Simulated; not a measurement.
**Monolayer of ZrS2, 3 atoms, biaxial strain +4.0 %**

Wanted: energy and frontier levels of the defect-free cell (PBEsol, HSE06 and r²SCAN).

Method: density functional theory, PAW datasets, plane waves.

## Step 1: The starting cell

3 atoms (1 Zr, 2 S); a = 3.778 Å, b = 3.778 Å, c = 18.000 Å, α = 90.00°, β = 90.00°, γ = 120.00°.

Steps to follow: (2) PBEsol relaxation at a 9×9×1 mesh, on 1 × NVIDIA GB300 Max-Q with 8 threads of Arm Neoverse-V2; (3) HSE06 single point at a 6×6×1 mesh, on 1 × NVIDIA GB300 Max-Q with 8 threads of Arm Neoverse-V2; (4) r²SCAN single point at a 6×6×1 mesh, on 1 × NVIDIA GB300 Max-Q with 8 threads of Arm Neoverse-V2.

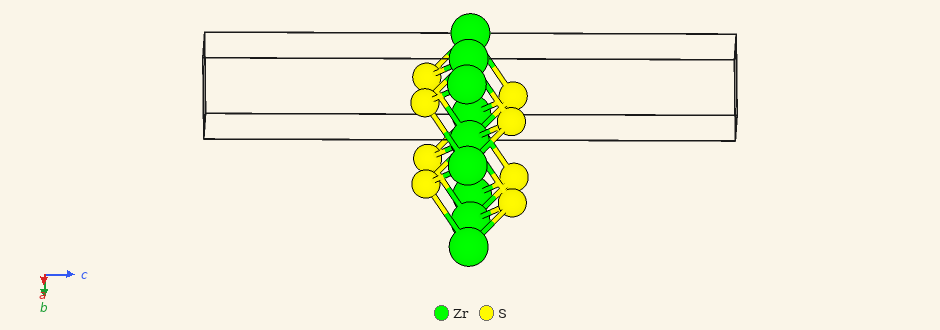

Start, viewed from the side, with c running across the picture; zirconium green, sulfur yellow. 2×2×1 cells are drawn. Atoms on faces are repeated.

## Step 2: PBEsol relaxation in the fixed cell

in.yaml

```yaml
crystal:
  lattice:
    - [3.778064, 0.000000, 0.000000]
    - [-1.889032, 3.271899, 0.000000]
    - [0.000000, 0.000000, 18.000000]
  atoms:
    - { symbol: Zr, position: [0.000000, 0.000000, 0.500000] }
    - { symbol: S, position: [0.333333, 0.666667, 0.580453] }
    - { symbol: S, position: [0.666667, 0.333333, 0.419547] }
kpoints:
  mp_grid: { grid: [9, 9, 1] }
hamiltonian:
  xc: pbesol
scf:
  occupations: { method: fermi_dirac, width: 0.01 }
relax:
  f_tol: 0.03
  max_steps: 80
  escape_saddle: false
  adjacent_minimum: "off"
output:
  forces: true
  eigenvalues: true
  populations: true
```

The run is started by

```sh
dft run in.yaml --threads 8 --pin off --max-ram 118750MiB --runs-dir r --events-out ev --progress --plain --backend cuda --devices 0,
```

Only the run's report was kept, not its log:

```csv
item,value
plane waves,4381
k points,12
bands,16
electrons,24
SCF iterations of the last step,5
free energy (eV),-5903.0166
E at zero smearing (eV),-5903.0166
Fermi energy (eV),-1.770
largest force (eV/Å),0.004 on atom 2
```

It took 3.6 s on 1 × NVIDIA GB300 Max-Q with 8 threads of Arm Neoverse-V2, shared host; peak host memory 1.5 GiB.

Step by step:

```csv
accepted step,energy change (eV),largest force component (eV/Å),SCF cycles
1,0.000,0.694,6
2,-0.050,0.092,7
3,-0.051,0.004,5
```

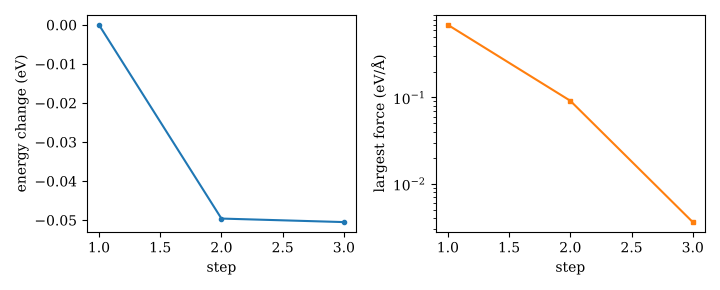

Energy and largest force component along the relaxation.

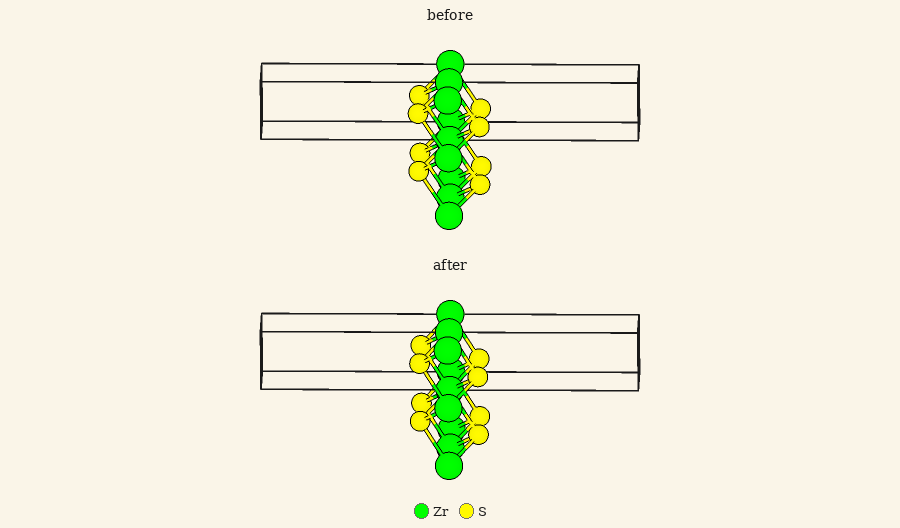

The cell before and after the relaxation. 2×2×1 cells are drawn.

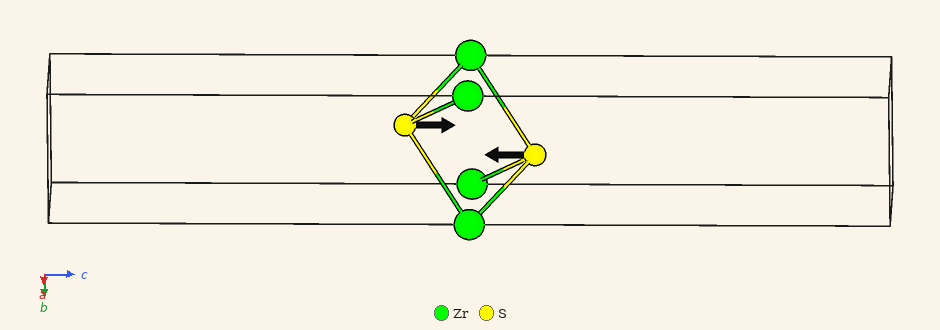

The relaxed cell; black arrows show the larger shifts of the atoms, drawn 15 times longer.

Spacing of the frontier levels at a 9×9×1 mesh: 1.49 eV (-2.509 to -1.019 eV).

The top filled level lies 6.61 eV and the lowest empty level 5.12 eV below the vacuum level.

## Step 3: HSE06 on the final geometry

in.yaml

```yaml
crystal:
  lattice:
    - [3.778064, 0.000000, 0.000000]
    - [-1.889032, 3.271899, 0.000000]
    - [0.000000, 0.000000, 18.000000]
  atoms:
    - { symbol: Zr, position: [0.000000, 0.000000, 0.500000] }
    - { symbol: S, position: [0.333333, 0.666667, 0.576430] }
    - { symbol: S, position: [0.666667, 0.333333, 0.423570] }
kpoints:
  mp_grid: { grid: [6, 6, 1] }
hamiltonian:
  xc: hse06
scf:
  occupations: { method: fermi_dirac, width: 0.01 }
output:
  forces: true
  eigenvalues: true
  populations: true
  eigenstates: { kpoints: [[0, 0, 0]], e_range: [-4.0, 4.0], localisation: true }
```

The run is started by

```sh
dft run in.yaml --threads 8 --pin off --max-ram 118750MiB --runs-dir r --events-out ev --progress --plain --backend cuda --devices 0,
```

The log of this run was not kept. Its report gave:

```csv
item,value
plane waves,4381
k points,7
bands,16
electrons,24
SCF iterations,15
outer exchange loops,2
free energy (eV),-5996.2526
E at zero smearing (eV),-5996.2526
Fermi energy (eV),-1.918
largest force (eV/Å),0.097 on atom 2
```

Run time: 6.9 s. Hardware: 1 × NVIDIA GB300 Max-Q with 8 threads of Arm Neoverse-V2, shared host; peak host memory 2.3 GiB.

Spacing of the frontier levels at a 6×6×1 mesh: 2.40 eV (-3.118 to -0.715 eV).

The largest force by HSE06 is only 0.10 eV/Å (on S2), so the positions lie close to this level's own in this cell.

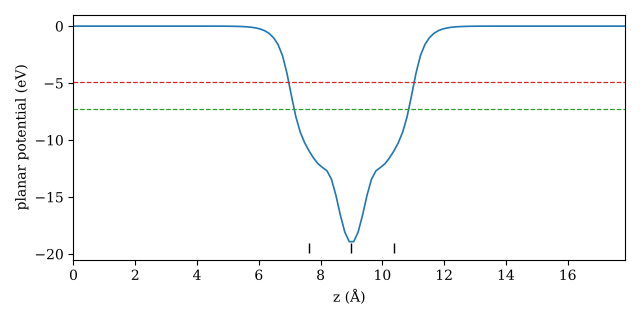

Planar mean of the electrostatic potential energy along c, from the vacuum level; ticks mark the atoms, dashed lines the top filled and lowest empty levels.

The top filled level lies 7.27 eV and the lowest empty level 4.87 eV below the vacuum level.

## Step 4: r²SCAN on the same atoms

Edit in.yaml of step 3 so:

```diff
@@ -12,3 +12,3 @@
 hamiltonian:
-  xc: hse06
+  xc: r2scan
 scf:
```

The run is started by

```sh
dft run in.yaml --threads 8 --pin off --max-ram 118750MiB --runs-dir r --events-out ev --progress --plain --backend cuda --devices 0,
```

The log of this run was not kept. Its report gave:

```csv
item,value
plane waves,5609
k points,7
bands,16
electrons,24
SCF iterations,7
free energy (eV),-6011.9490
E at zero smearing (eV),-6011.9490
Fermi energy (eV),-1.851
largest force (eV/Å),0.202 on atom 2
```

Wall time 2.5 s (1 × NVIDIA GB300 Max-Q with 8 threads of Arm Neoverse-V2, shared host); peak host memory 2 GiB.

Spacing of the frontier levels at a 6×6×1 mesh: 1.88 eV (-2.792 to -0.907 eV).

The largest force by r²SCAN is 0.20 eV/Å, on S2: the geometry is not this level's minimum.

The top filled level lies 6.94 eV and the lowest empty level 5.06 eV below the vacuum level.

## Step 5: Results

| level | time | k points | top filled to lowest empty (eV) | top filled below vacuum (eV) | energy (eV/atom) |
| --- | --- | --- | --- | --- | --- |
| PBEsol, relaxation | 3.6 s (GPU) | 9×9×1 | 1.49 | 6.61 | -1967.6722 |
| HSE06 | 6.9 s (GPU) | 6×6×1 | 2.40 | 7.27 | -1998.7509 |
| r²SCAN | 2.5 s (GPU) | 6×6×1 | 1.88 | 6.94 | -2003.9830 |

```
     quantity                             value
   relaxation  3 recorded steps, 0.05 eV gained
largest shift      0.07 Å (S2 and others alike)
```

The relaxation lowers the energy by 0.05 eV; the largest shift is 0.07 Å (S2 and others alike). At the same k points, r²SCAN gives a spacing 0.52 eV smaller than the 2.40 eV of HSE06. The relaxation ran on other k points, so part of any difference from the later rows can come from the mesh. Exact exchange costs time: HSE06 ran about 2.8 times as long as r²SCAN on the same kind of device.
